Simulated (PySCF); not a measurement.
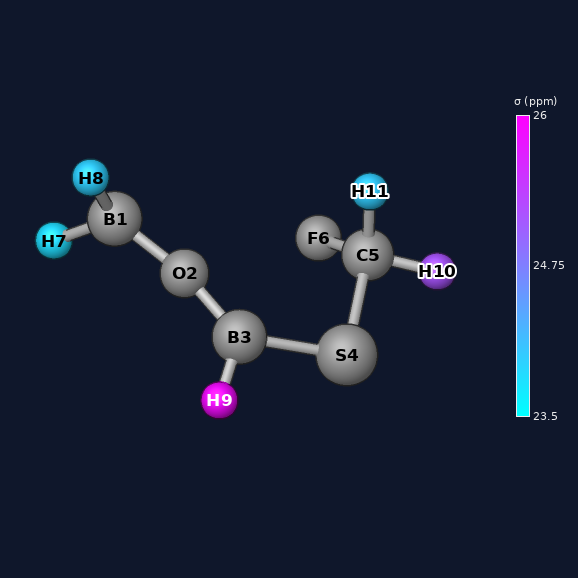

Atoms are coloured by their isotropic NMR shieldings (H only, the others grey). Geometry: a distorted geometry made from a computed GFN2-xTB structure, not a minimum. Properties computed with GIAO PBE0/pcSseg-1 NMR shielding, non-relativistic, gas phase (PySCF 2.14.0).

### Which H atom is the most shielded (lowest chemical shift)?

H9 (25.89 ppm).

### Which H atom is the least shielded (highest chemical shift)?

H7 (23.84 ppm).

### How wide is the range of H shifts?

2.05 ppm.

List the isotropic NMR shieldings of the H atoms.

```csv
atom,σ (ppm)
H7,23.84
H8,23.96
H9,25.89
H10,25.16
H11,24.00
```

The PBE0/pcSseg-1 NMR shielding run behind this (11 atoms in its input) took 10 s of wall time on one thread (processor not recorded).
